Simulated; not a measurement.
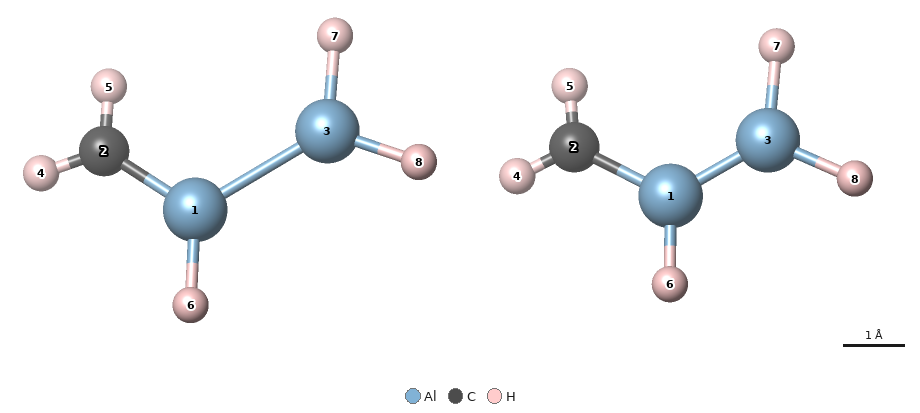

Two geometries of CH5Al2 (charge −1), drawn at one scale. One is the start of a relaxation, the other its converged end. Style: ball-and-stick. Shown at a tilt.

The calculation used RKS PBE-D4/def2-SVPD. (force threshold 0.03 eV/Å; at most 250 steps)

**Which one is relaxed?**

The left one is the relaxed one. The atom that moves furthest after the best rigid fit is H8 (0.48 Å). Largest moves by element: H 0.48 Å, Al 0.36 Å, C 0.18 Å. Near-neighbour distances that change, for instance: Al1–Al3 1.858 → 2.550 Å, Al1–H6 1.520 → 1.638 Å, C2–H4 1.060 → 1.110 Å, Al3–H7 1.618 → 1.642 Å. Among the angles between lasting bonds that change: C2–Al1–Al3 122.1° → 115.2°, H7–Al3–H8 111.2° → 107.0°, Al1–Al3–H8 125.1° → 129.1°. After 6 geometry steps the energy has fallen by 355.9 kJ/mol. Largest force component: 12 eV/Å at the start, 0.025 eV/Å at the end.

The run behind this (8 atoms in its input) needed 8.5 s of wall time on 2 threads of Intel Xeon Platinum 8488C. Command: `dft run in.yaml --threads 2 --pin off --events-out ev --progress --plain --max-ram 4352MiB`. The host was shared, and the program was a development build.
